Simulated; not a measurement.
# Relaxation around an H interstitial in CdSe

An H interstitial in CdSe, a crystal with space group F4̄3m: charge state +1, in a supercell of 55 atoms. The atoms were relaxed with r²SCAN.

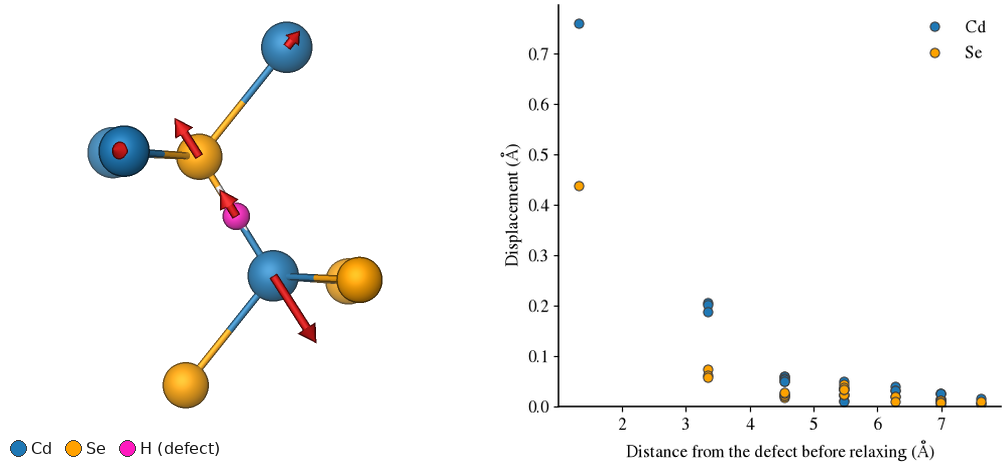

Left: the surroundings of the defect before relaxing, with arrows 2 times as long as the displacements. Right: how far each other atom moves.

The nearest neighbours of the H atom are one Cd and one Se. Their distance from it grows from 1.33 to 1.93 Å on average. They don't all do so alike: afterwards they lie between 1.47 and 2.39 Å away. H itself leaves the site's centre by 0.30 Å. The largest displacement of another atom is 0.76 Å; beyond 6.5 Å, half the shortest distance between a defect and its periodic image, no atom moves by more than 0.03 Å.

Cost of the run (relaxation of atoms, r2SCAN, Cd27HSe27, 55 atoms, charge +1, k-mesh 1×1×1, cutoff 500 eV): 31 s of wall time on 1 × NVIDIA H100 80GB HBM3 with 6 threads of AMD EPYC 7R13 (Zen 3), shared host.
